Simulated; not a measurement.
# Calculations on C$_{2}$H$_{6}$SSi$_{2}$

## 1. Relaxation

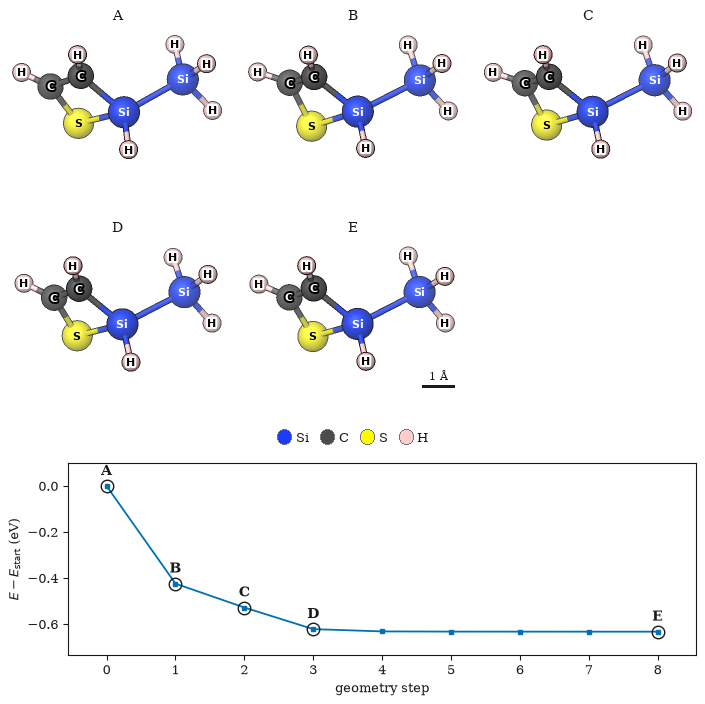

Frames of a relaxation of C₂H₆SSi₂, marked on the history of the run. A ball-and-stick model, seen face on.

The run was meant to prepare an end point of a later path (torsion) calculation, from a guessed geometry; whether the relaxed structure still is that end point isn't judged here.

Theory: RKS PBE0-D4/def2-mTZVP.

Input file:
```yaml
crystal:
  periodic: [false, false, false]
  atoms:
    - { symbol: Si, position_ang: [-1.8879, -0.0161, 0.6111] }
    - { symbol: Si, position_ang: [0.2634, 0.5545, 0.5248] }
    - { symbol: C, position_ang: [1.3355, -0.7437, -0.2312] }
    - { symbol: C, position_ang: [1.8318, -0.0721, -1.3391] }
    - { symbol: S, position_ang: [0.922, 1.4662, -1.2741] }
    - { symbol: H, position_ang: [-2.7795, 1.2465, 0.8476] }
    - { symbol: H, position_ang: [-2.3823, -0.6028, -0.6584] }
    - { symbol: H, position_ang: [-2.1716, -0.9172, 1.6955] }
    - { symbol: H, position_ang: [0.8701, 1.2031, 1.7755] }
    - { symbol: H, position_ang: [1.6363, -1.7356, 0.1657] }
    - { symbol: H, position_ang: [2.4276, -0.4397, -2.0967] }
basis:
  gaussian: { orbitals: def2-mTZVP }
hamiltonian:
  xc: pbe0
  dispersion: d4
relax:
  f_tol: 0.015
  max_steps: 40
```

Run as
```bash
dft run input.yaml --threads 2 --pin off --max-ram 3072MiB --backend cpu --events-out ev --progress --plain --runs-dir out
```

Q: Describe the path.

A: The energy falls by 0.632 eV in 8 geometry steps. The largest force component goes from 4.3 to 0.01 eV/Å. H10 moves most after the best rigid fit: 0.19 Å. Largest moves by element: H 0.19 Å, C 0.14 Å, Si 0.09 Å, S 0.05 Å. Some distances before and after: Si1–Si2 2.227 → 2.335 Å, Si1–H6 1.564 → 1.489 Å, Si2–S5 2.122 → 2.196 Å, C4–H11 1.032 → 1.087 Å. Among the angles between lasting bonds that change: C3–C4–S5 101.9° → 111.9°, S5–C4–H11 128.8° → 119.4°, Si2–C3–H10 129.8° → 138.5°. From step 0 to 1: C4 moves most (0.19 Å), energy −0.424 eV. From step 1 to 2: S5 moves most (0.04 Å), energy −0.104 eV. From step 2 to 3: C4 moves most (0.11 Å), energy −0.094 eV. From step 3 to 8: H8 moves most (0.09 Å), energy −0.011 eV.

```csv
step,"E − E(0), eV","largest force component, eV/Å"
0,0.0000,4.3322
1,-0.4235,2.9568
2,-0.5273,2.2206
3,-0.6211,0.4505
4,-0.6310,0.1322
5,-0.6318,0.0151
6,-0.6320,0.0137
7,-0.6321,0.0166
8,-0.6322,0.0103
```

## 2. Relaxation

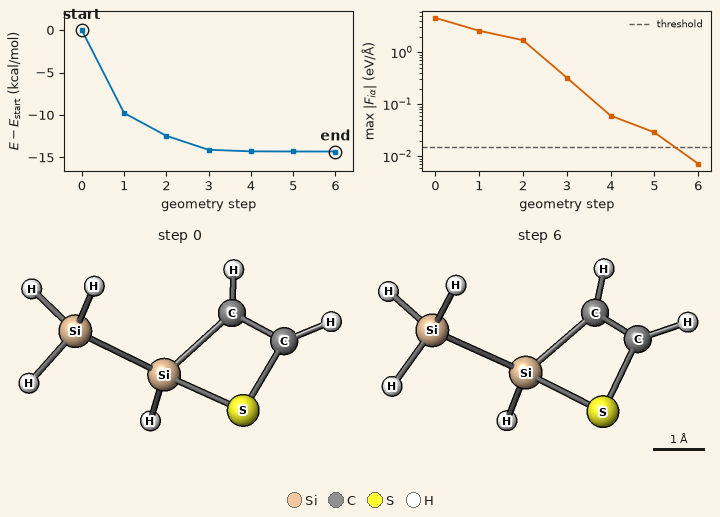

First and last geometry of a relaxation of C2H6SSi2, with the history of the run. The picture is a ball-and-stick view, seen at a tilt.

The run was meant to prepare an end point of a later path (torsion) calculation, from a guessed geometry; whether the relaxed structure still is that end point isn't judged here.

These are results of RKS PBE0-D4/def2-mTZVP, not measurements.

Input file:
```yaml
crystal:
  periodic: [false, false, false]
  atoms:
    - { symbol: Si, position_ang: [-1.8879, -0.0161, 0.6111] }
    - { symbol: Si, position_ang: [0.2634, 0.5545, 0.5248] }
    - { symbol: C, position_ang: [0.99945, 0.88858, 2.18398] }
    - { symbol: C, position_ang: [1.98049, -0.09047, 2.24592] }
    - { symbol: S, position_ang: [1.66354, -1.02298, 0.75318] }
    - { symbol: H, position_ang: [-2.7795, 1.2465, 0.8476] }
    - { symbol: H, position_ang: [-2.3823, -0.6028, -0.6584] }
    - { symbol: H, position_ang: [-2.1716, -0.9172, 1.6955] }
    - { symbol: H, position_ang: [0.68029, 1.56711, -0.54937] }
    - { symbol: H, position_ang: [0.82477, 1.7347, 2.88072] }
    - { symbol: H, position_ang: [2.6028, -0.32415, 3.03471] }
basis:
  gaussian: { orbitals: def2-mTZVP }
hamiltonian:
  xc: pbe0
  dispersion: d4
relax:
  f_tol: 0.015
  max_steps: 40
```

Run as
```bash
dft run input.yaml --threads 2 --pin off --max-ram 3072MiB --backend cpu --events-out ev --progress --plain --runs-dir out
```

Question: What do the curves and the structures tell?

Answer: It converged. The atom that moves furthest after the best rigid fit is H10 (0.22 Å). By element the largest moves are H 0.22 Å, C 0.16 Å, Si 0.11 Å, S 0.04 Å. Among the contacts that change: Si1–Si2 2.227 → 2.335 Å, Si2–S5 2.122 → 2.196 Å, Si1–H6 1.564 → 1.490 Å, C4–H11 1.032 → 1.087 Å. Bond angles that change, for instance: C3–C4–S5 101.9° → 111.9°, S5–C4–H11 128.8° → 119.3°, Si2–C3–H10 129.8° → 138.4°. After 6 geometry steps the energy has fallen by 14.3 kcal/mol. Largest force component: 4.6 eV/Å at the start, 0.0072 eV/Å at the end. Cost: 12 s on 2 threads of AMD EPYC 9R45 96-Core Processor (Zen 5), with other jobs on the host, peak memory 0.31 GiB.

## 3. Path

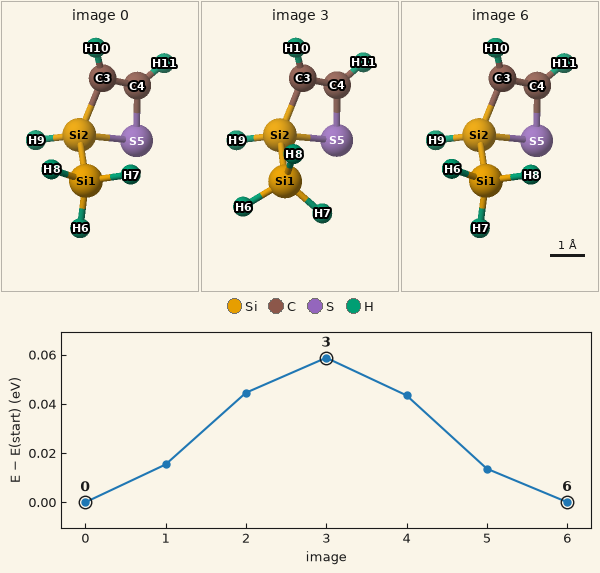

NEB run on C2H6SSi2. Images are numbered from 0 (start) to 6 (end). Style: ball-and-stick. Shown from a free direction.

Theory: RKS PBE0-D4/def2-mTZVP. Set-up: 5 movable images; climbing image; force threshold 0.03 eV/Å; iteration limit 60; starting path by image-dependent pair potential.

### What happens along the path, and what is the barrier?

The barrier is about 0.059 eV in both directions, with image 3 at the top; the ends have the same energy. The motion is a rotation about the Si1–Si2 bond by about 120°. No bond forms or breaks between the ends. The band converged in 5 iterations, with a climbing image at the top. At the top, the vibrational analysis gives one imaginary mode (116i cm⁻¹), as a transition state must have.

The run took 46 s on 2 threads of AMD EPYC 9R45 96-Core Processor (Zen 5) (shared host), peak memory 0.31 GiB.
